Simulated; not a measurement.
# Run report: EuZn, single-point calculation

System: EuZn (Pm-3m, 2 atoms in the cell).
Method: DFT PBE, scalar-relativistic, plane waves, PAW, spin-polarised.

The structure was built on a prototype by a generator; it need not be a known phase. Figures and captions count atoms from 1; the log counts them from 0 in places.

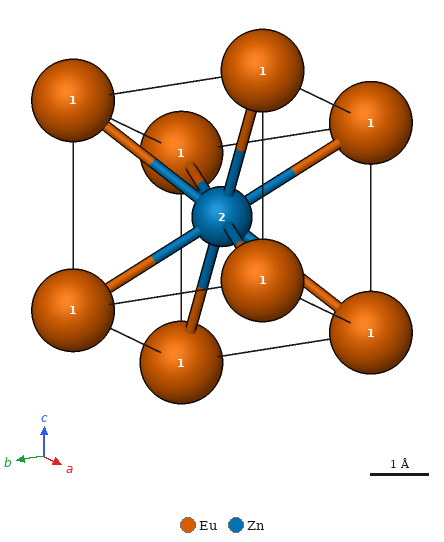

*The input geometry (ball-and-stick view of the cell of the calculation, seen at an oblique angle; atoms are numbered from 1 in the order of the input). An atom can appear more than once, as a periodic image.*

Near neighbours in the periodic cell (some may lie outside the picture): Eu has 8 Zn at 3.31 Å; Zn has 8 Eu at 3.31 Å.

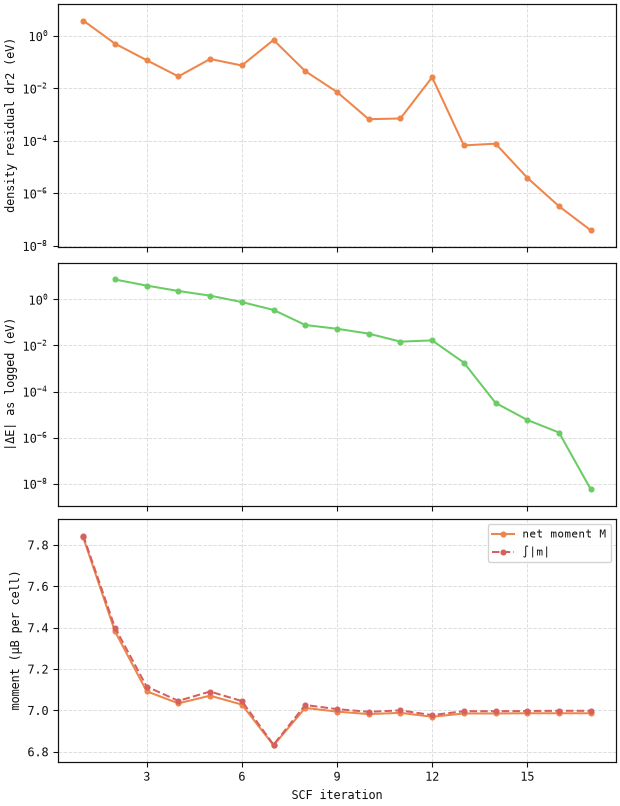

*Convergence of the self-consistent field: density residual dr2, size of the energy change and magnetic moment against the SCF iteration.*

The residual falls unevenly and jumps up by a factor of two or more 3 times on the way down. The net moment goes from 7.8 to 7.0 μB per cell.

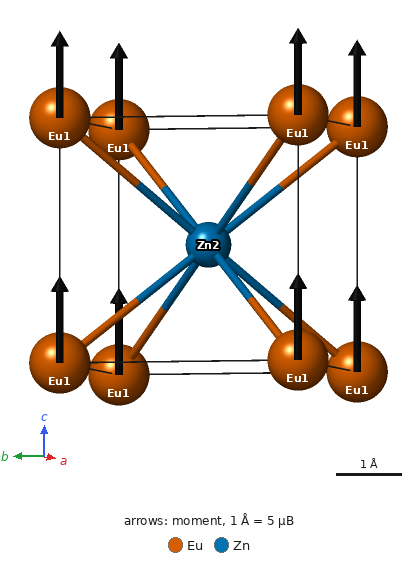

*Magnetic moments of the sites as black arrows (ball-and-stick view of the cell of the calculation, seen at an oblique angle; atoms are numbered from 1 in the order of the input); small moments hardly show. The run is collinear, so the axis drawn is arbitrary.*

Site moments: Eu1 (6.79 μB). They are counted near the atoms and needn't add up to the moment of the cell.

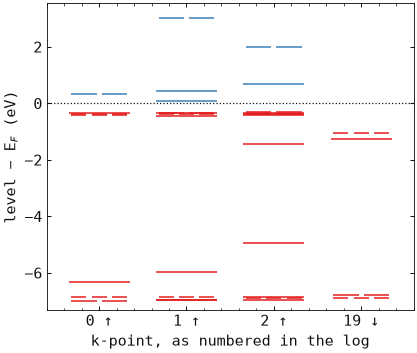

*Kohn–Sham levels near the Fermi level (dotted) at the few k-points that the log prints; levels within 0.02 eV of each other stand side by side.*

The system is metallic on the full mesh.

The input that produced these results follows, with the program's output.

The input
```yaml
crystal:
  lattice:
    - [3.82064918, 0.0, 0.0]
    - [0.0, 3.82064918, 0.0]
    - [0.0, 0.0, 3.82064918]
  atoms:
    - { symbol: Eu, position: [0.0, 0.0, 0.0], spin: 7.0 }
    - { symbol: Zn, position: [0.5, 0.5, 0.5] }
basis:
  ecutwfc: 420
kpoints:
  mp_grid: { grid: [6, 6, 6] }
hamiltonian:
  xc: pbe
scf:
  occupations: { method: gaussian, width: 0.1 }
  lower_state_search: "off"
output:
  forces: true
  stress: true
  eigenvalues: true
  populations: true
  hubbard: { sites: [{ species: Eu, l: f }] }
magnetization:
  spin_polarized: true
```

Run as:
```bash
dft run input.yaml --threads 8 --pin off --max-ram 14336MiB --backend cpu --events-out ev --progress --plain --runs-dir out
```

Output
```
Eu: projections on atomic orbitals take those of the free atom [Kr 4d10] 4f7 5s2 5p6 5d0 6s2, of charge +0.00 (hamiltonian.pseudopotentials.projection_atoms); the dataset's partial waves leave at most 1.0e-3 of an orbital's norm unspanned inside its sphere
Engine: dft, x86_64-unknown-linux-gnu
Pseudopotentials: kind: paw
Pseudopotential: Eu, paw, valence charge 17, recommended cutoff 420 eV (normal), Eu.paw
Pseudopotential: Zn, paw, valence charge 12, recommended cutoff 420 eV (normal), Zn.paw
Functional definition: PBE
  parameter kappa = 0.804
  parameter beta = 0.06672455060314922
  exchange = pbe_x(kappa = kappa, mu = beta*pi^2/3)
  correlation = pbe_c(beta = beta)
Crystal: 2 atoms, lattice volume = 55.771 Å³
Basis set: ecut = 420 eV, 1045 PW (Γ), exchange–correlation on 54×54×54 points (8 copies of the dense FFT grid, shifted against one another)
Bands: 22, of which v1, the nominal top of the filled ones, is band 15 counted from 1 (14 counted from 0)
Symmetry: 48 space group operations
Space group: Pm-3m (ITA 221), of the structure as read, at distance tolerance 3.8e-5 Å
Magnetic group: BNS 221.92 (UNI 1594), of the structure as read, at distance tolerance 3.8e-5 Å
k-points: 20 of 216
Non-local potential: Eu, projectors of the file, l = 0: 3, l = 1: 2, l = 2: 2, l = 3: 3
Non-local potential: Zn, projectors of the file, l = 0: 2, l = 1: 2, l = 2: 3, l = 3: 1
PAW form: soft (Blöchl's): semilocal exchange-correlation on the pseudo side does not see the compensation charge
PAW one-centre angular grid: Eu, 590 points (default); XC on 64 Gauss nodes
PAW one-centre angular grid: Zn, 590 points (default); XC on 64 Gauss nodes
Initial density: superposition of atomic densities (chi_scale 0.1, normalization cell)
Starting moments: Σ|m| = 7 μB on 1 of 2 sites
Initial wavefunctions: pseudopotential atomic-orbital guess
Functional: x = pbe(κ = 0.804, μ = 0.2195149727645171), c = pbe(β = 0.06672455060314922)
SCF iter   1: F=—  HF=-12084.384686 eV  |F-HF|=—  |Δ(HF+E_count)|=         —  Δρ=2.74e-1 (↑2.74e-1 ↓2.05e-1)  dr2=3.83e0  dr2_m=2.91e1  M=7.836 μB ∫|m|=7.845 μB  β_m=1.00  ethr=3.10e-3  ⟨swp⟩=5.9  Hψ=3832  notcnv=0
preconditioner: auto → Kerker (q_TF=auto, 2.447 Å⁻¹)  [metal: Δε(μ)=0.025 eV  Ē_g=8.935 eV  σ=0.100 eV  W_gap=0.14  n_scr=18 (ndim 8)  ℏωp=25.8 eV  f_vac=0.000  D(μ)=2.63/eV (n_scr^D=26)]
spin=Collinear: Kerker preconditioning applied to the charge; magnetization (m = ρ↑ − ρ↓) channel mixes plain (no charge-response kernel on spin).
SCF iter   2: F=—  HF=-12077.013475 eV  |F-HF|=—  |Δ(HF+E_count)|=    7.37e0  Δρ=4.15e-2 (↑4.15e-2 ↓2.31e-2)  dr2=5.05e-1  dr2_m=4.82e-1  M=7.382 μB ∫|m|=7.400 μB  β_m=1.00  ethr=3.10e-3  ⟨swp⟩=3.0  Hψ=2513  notcnv=0  defer=31
SCF iter   3: F=—  HF=-12081.000906 eV  |F-HF|=—  |Δ(HF+E_count)|=    3.99e0  Δρ=7.93e-3 (↑7.93e-3 ↓7.18e-3)  dr2=1.18e-1  dr2_m=1.01e-2  M=7.092 μB ∫|m|=7.115 μB  β_m=0.30  ethr=1.74e-3  ⟨swp⟩=2.6  Hψ=1756  notcnv=0  defer=32
SCF iter   4: F=—  HF=-12083.330814 eV  |F-HF|=—  |Δ(HF+E_count)|=    2.33e0  Δρ=1.26e-2 (↑1.26e-2 ↓6.09e-3)  dr2=2.84e-2  dr2_m=3.96e-2  M=7.034 μB ∫|m|=7.046 μB  β_m=0.30  ethr=4.08e-4  ⟨swp⟩=2.9  Hψ=1836  notcnv=0  defer=32
SCF iter   5: F=—  HF=-12084.787631 eV  |F-HF|=—  |Δ(HF+E_count)|=    1.46e0  Δρ=1.10e-2 (↑1.10e-2 ↓7.67e-3)  dr2=1.31e-1  dr2_m=1.01e-2  M=7.071 μB ∫|m|=7.091 μB  β_m=1.00  ethr=9.80e-5  ⟨swp⟩=2.5  Hψ=2102  notcnv=0  defer=32
SCF iter   6: F=—  HF=-12085.558111 eV  |F-HF|=—  |Δ(HF+E_count)|=   7.70e-1  Δρ=9.26e-3 (↑9.26e-3 ↓3.99e-3)  dr2=7.41e-2  dr2_m=5.42e-3  M=7.028 μB ∫|m|=7.045 μB  β_m=1.00  ethr=9.80e-5  ⟨swp⟩=2.6  Hψ=1795  notcnv=0  defer=32
SCF iter   7: F=—  HF=-12085.908028 eV  |F-HF|=—  |Δ(HF+E_count)|=   3.50e-1  Δρ=3.75e-2 (↑3.75e-2 ↓1.82e-3)  dr2=6.97e-1  dr2_m=1.88e-1  M=6.831 μB ∫|m|=6.834 μB  β_m=0.30  ethr=9.80e-5  ⟨swp⟩=3.2  Hψ=2006  notcnv=0  defer=37
SCF iter   8: F=—  HF=-12085.985556 eV  |F-HF|=—  |Δ(HF+E_count)|=   7.75e-2  Δρ=1.08e-2 (↑1.08e-2 ↓1.46e-3)  dr2=4.51e-2  dr2_m=1.80e-2  M=7.012 μB ∫|m|=7.026 μB  β_m=1.00  ethr=9.80e-5  ⟨swp⟩=2.9  Hψ=2101  notcnv=0  defer=32
SCF iter   9: F=—  HF=-12086.038904 eV  |F-HF|=—  |Δ(HF+E_count)|=   5.33e-2  Δρ=3.37e-3 (↑3.37e-3 ↓1.07e-3)  dr2=7.25e-3  dr2_m=1.08e-3  M=6.994 μB ∫|m|=7.006 μB  β_m=1.00  ethr=9.80e-5  ⟨swp⟩=2.5  Hψ=1444  notcnv=0  defer=33
SCF iter  10: F=—  HF=-12086.071562 eV  |F-HF|=—  |Δ(HF+E_count)|=   3.27e-2  Δρ=1.48e-3 (↑1.48e-3 ↓5.29e-4)  dr2=6.65e-4  dr2_m=4.90e-4  M=6.982 μB ∫|m|=6.993 μB  β_m=0.30  ethr=2.50e-5  ⟨swp⟩=2.4  Hψ=1659  notcnv=0  defer=33
Mixer restart at iter 10: flushing history
spin-set hold released at iteration 10 (site moments contracting): the magnetisation degrees of freedom join the quasi-Newton model from the next iteration; the mixer history was flushed
SCF iter  11: F=—  HF=-12086.086217 eV  |F-HF|=—  |Δ(HF+E_count)|=   1.47e-2  Δρ=8.16e-4 (↑8.16e-4 ↓5.57e-4)  dr2=7.07e-4  dr2_m=5.18e-5  M=6.988 μB ∫|m|=7.000 μB  β_m=0.65  ethr=2.29e-6  ⟨swp⟩=2.0  Hψ=1407  notcnv=0  defer=33
SCF iter  12: F=—  HF=-12086.102847 eV  |F-HF|=—  |Δ(HF+E_count)|=   1.66e-2  Δρ=7.61e-3 (↑7.61e-3 ↓4.26e-4)  dr2=2.64e-2  dr2_m=8.16e-3  M=6.969 μB ∫|m|=6.977 μB  β_m=0.49  ethr=2.29e-6  ⟨swp⟩=2.5  Hψ=1722  notcnv=0  defer=33
SCF iter  13: F=—  HF=-12086.101043 eV  |F-HF|=—  |Δ(HF+E_count)|=   1.80e-3  Δρ=5.96e-4 (↑5.96e-4 ↓2.68e-4)  dr2=6.66e-5  dr2_m=9.37e-5  M=6.985 μB ∫|m|=6.996 μB  β_m=0.75  ethr=2.29e-6  ⟨swp⟩=2.4  Hψ=1802  notcnv=0  defer=32
SCF iter  14: F=—  HF=-12086.101075 eV  |F-HF|=—  |Δ(HF+E_count)|=   3.20e-5  Δρ=4.29e-4 (↑4.29e-4 ↓6.05e-5)  dr2=7.76e-5  dr2_m=2.94e-5  M=6.985 μB ∫|m|=6.996 μB  β_m=0.87  ethr=2.30e-7  ⟨swp⟩=1.8  Hψ=1006  notcnv=0  defer=32
SCF iter  15: F=—  HF=-12086.101069 eV  |F-HF|=—  |Δ(HF+E_count)|=   5.82e-6  Δρ=7.14e-5 (↑7.14e-5 ↓4.41e-5)  dr2=3.89e-6  dr2_m=4.15e-7  M=6.986 μB ∫|m|=6.997 μB  β_m=0.63  ethr=2.30e-7  ⟨swp⟩=2.5  Hψ=1304  notcnv=0  defer=32
SCF iter  16: F=—  HF=-12086.101067 eV  |F-HF|=—  |Δ(HF+E_count)|=   1.65e-6  Δρ=1.47e-5 (↑1.47e-5 ↓6.36e-6)  dr2=3.19e-7  dr2_m=1.73e-8  M=6.986 μB ∫|m|=6.998 μB  β_m=0.71  ethr=1.34e-8  ⟨swp⟩=2.0  Hψ=1059  notcnv=0  defer=32
SCF iter  17: F=-12086.101067 eV  HF=-12086.101067 eV  |F-HF|=1.80e-8  |Δ(HF+E_count)|=   5.68e-9  Δρ=8.67e-6 (↑8.67e-6 ↓2.22e-6)  dr2=3.87e-8  dr2_m=8.59e-9  M=6.986 μB ∫|m|=6.998 μB  ethr=3.45e-10  ⟨swp⟩=7.1  Hψ=4146  notcnv=0
SCF 1 converged in 17 iterations: F = -12086.101067 eV  dr2 = 3.87e-8
  greatest PAW one-centre occupation: 1.001 electrons in one spin orbital (limit 2), on the Eu atom at site 0 (counted from 0), in its partial waves of l = 0
SCF converged after 17 iterations
Magnetization: 6.9864 μB (17.9932 up, 11.0068 down)
Absolute magnetization: 6.9972 μB (∫|ρ↑−ρ↓|, with the PAW one-centre terms)
Spin contamination: 0.0165 ħ² per cell (⟨S²⟩ above its minimum at these occupations)
Per-site moments (μB) at R_I (Å): [(6.789983215006548, 1.3648714401416262), (0.017130189382052505, 1.3648714401416262)]
Free energy (F): -12086.101067 eV
Harris-Foulkes:  -12086.101067 eV  (|F-HF|=1.80e-8)
Internal energy: -12086.095924 eV  (E = F + TS)
E sigma→0 (E₀):  -12086.098496 eV
Entropy (-TS):   -0.005143 eV (-2.572 meV/atom)
Fermi energy:    9.654819 eV
--- Per-component energies (eV) ---
  E_band       = 4.621059
  E_kinetic    = 482.088311
  E_local      = -3691.043654  (includes V_loc(G=0)·N_el)
  E_nonlocal   = 1080.346118
  E_hartree    = 1499.356782
  E_xc         = -314.735449
  E_vxc        = -254.985478  (∫ρ·V_xc dr)
  E_paw        = -8210.393873  (= ΣΔE_a)
  E_vpaw       = -610.488228  (= ΣTr[D̂ρ^β])
  E_aug_tail   = -0.000350  (compensation charges beyond the density's cutoff)
  E_ewald      = -2931.713808
  E_smearing   = -0.005143  (= −TS)
  E_closure    = -0.000000  (closes the sum)
  Σ components = -12086.101067   (vs F -12086.101067, Δ=0.00e0)
--- Forces (eV/Å), atoms counted from 1 ---
  atom   1  Eu    -0.00000000    -0.00000000    -0.00000000
  atom   2  Zn     0.00000000    -0.00000000    -0.00000000
  max |Σ_I F_I| component: 4.24e-30 eV/Å
--- Stress (GPa, compression-positive) ---
       -1.825426       0.000000       0.000000
        0.000000      -1.825426       0.000000
        0.000000       0.000000      -1.825426
  P = ⅓ Tr σ = -1.8254 GPa (-18.254 kbar)
--- Band table (eV; the first three rows and the last of 40) ---
  k-point 0 ↑: bands = ["-31.7602", "-10.3843", "-10.3843", "-10.3843", "2.6742", "2.6742", "2.7904", "2.7904", "2.7904", "3.3391", "9.2543", "9.2543", "9.2543", "9.2884", "9.2884", "9.2884", "9.3234", "9.9784", "9.9784", "14.0316", "14.0316", "14.0316"]
  k-point 1 ↑: bands = ["-31.7567", "-10.4640", "-10.3775", "-10.3775", "2.6819", "2.7047", "2.7856", "2.7856", "2.7927", "3.6999", "9.2002", "9.2688", "9.2695", "9.2695", "9.2999", "9.2999", "9.3201", "9.7459", "10.0990", "12.6809", "12.6809", "13.2446"]
  k-point 2 ↑: bands = ["-31.7494", "-10.6187", "-10.3639", "-10.3639", "2.6973", "2.7625", "2.7761", "2.7761", "2.7972", "4.6961", "8.1979", "9.2405", "9.2646", "9.2928", "9.2928", "9.3138", "9.3427", "9.3427", "10.3556", "11.6589", "11.6589", "14.0279"]
  k-point 19 ↓: bands = ["-28.6464", "-8.3584", "-8.3584", "-8.3584", "2.7491", "2.7491", "2.7491", "2.8759", "2.8759", "8.3996", "8.5970", "8.5970", "8.5970", "13.7886", "13.7886", "13.7886", "14.0484", "14.0484", "14.0484", "14.2773", "15.6563", "15.6563"]
--- Löwdin populations: 2 sites ---
  site symbol       q [e]    m [muB]
     0     Eu     17.7395     6.9945
     1     Zn     11.0289    -0.0255
  spilling = 0.007987 (of n_electrons = 29.000000)
--- Occupation matrices: 1 shell (Löwdin-built; ε = 2.00e-2, provisional) ---
  Eu0 f_4F: site group Oh (m-3m)
  Eu0 f_4F up     Tr n = 6.8327  λ = 0.958 0.958 0.958 0.984 0.992 0.992 0.992  [3× z(x2-y2) 0.33 (T2u 1.00) T2u(1.00) | 4× z3 0.25 (T1u 0.75) T1u(0.75)]
  Eu0 f_4F dn     Tr n = 0.0185  λ = 0.002 0.002 0.002 0.003 0.003 0.003 0.003  [7× z3 0.14 (T1u 0.43) T1u(0.43)]
  Tr n, λ and their labels are of the run-group-symmetrised matrices; stabiliser: 48 of 96 elements of G0×{1,Θ} (closed), max defect 4.0e-15 at τ = 4.2e-3
```

Key numbers

```json
{"quantity": "outcome", "value": "converged"}
{"quantity": "space group (tolerance 0.01 Å)", "value": "Pm-3m (221)"}
{"quantity": "electrons treated", "value": "29"}
{"quantity": "free energy", "value": "−12086.1011 eV"}
{"quantity": "Fermi energy", "value": "9.655 eV"}
{"quantity": "gap on the k-point mesh", "value": "none (metallic)"}
{"quantity": "net moment of the cell", "value": "6.99 μB"}
{"quantity": "integrated absolute moment", "value": "7.00 μB"}
{"quantity": "pressure", "value": "−1.83 GPa"}
{"quantity": "largest force (length of the vector)", "value": "under 0.001 eV/Å"}
{"quantity": "hardware", "value": "8 threads of Intel Xeon @ 2.50GHz (Skylake/Cascade Lake), 32 GiB of memory available, shared host"}
{"quantity": "wall time", "value": "1.9 s (CPU time 9.7 s)"}
{"quantity": "peak memory", "value": "0.47 GiB"}
```

The electronic state found may not be the lowest one.
